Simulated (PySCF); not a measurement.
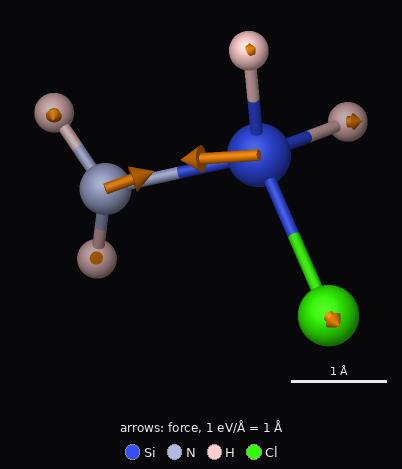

Starting geometry of SiNH$_{4}$Cl with the computed forces as orange arrows. Style: ball-and-stick. Shown at a tilt.

These are results of PySCF, RKS PBE0-D4/def2-TZVP, density fitting, not measurements. 

> Is this structure relaxed? If not, where do the atoms go?

It isn't relaxed: the largest force vector, on the Si atom, is 0.90 eV/Å. The final displacements have little in common with the starting forces (cosine between the two patterns 0.17). After 24 geometry steps the energy has fallen by 12.3 kJ/mol. The atom that moves furthest after the best rigid fit is an H atom (0.82 Å). Largest moves by element: H 0.82 Å, N 0.35 Å, Cl 0.26 Å, Si 0.06 Å. Near-neighbour distances that change, for instance: N–Si 1.739 → 1.701 Å, Cl–Si 2.040 → 2.071 Å, H–N 1.013 → 1.007 Å. Among the angles between lasting bonds that change: N–Si–Cl 107.3° → 115.2°, N–Si–H 114.0° → 108.4°, Si–N–H 115.2° → 120.4°. The run took 2.1 min on 4 threads of Arm Neoverse V2, with other jobs on the host.
